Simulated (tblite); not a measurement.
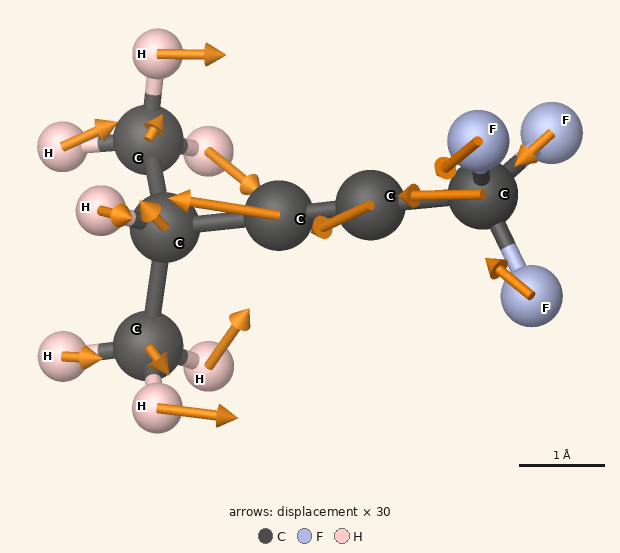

A relaxation of C₆H₇F₃. The starting structure is drawn; orange arrows show the displacements, magnified 30 times. The two geometries are superimposed by the best rigid fit.

The picture is a ball-and-stick view, seen at a tilt.

These are results of GFN2-xTB geometry optimisation, gas phase (tblite), not measurements. 

### Describe the change and its energy.

The largest move after the best rigid fit is that of a C atom, 0.045 Å. Largest moves by element: C 0.045 Å, F 0.039 Å, H 0.035 Å. Among the contacts that change: C–C 1.479 → 1.446 Å, C–C 1.508 → 1.531 Å, C–H 1.106 → 1.087 Å, C–F 1.358 → 1.345 Å. Over 26 geometry steps the energy falls by 6.82 kJ/mol. Cost: 0.13 s on 1 thread of Arm Neoverse V2 (shared host).
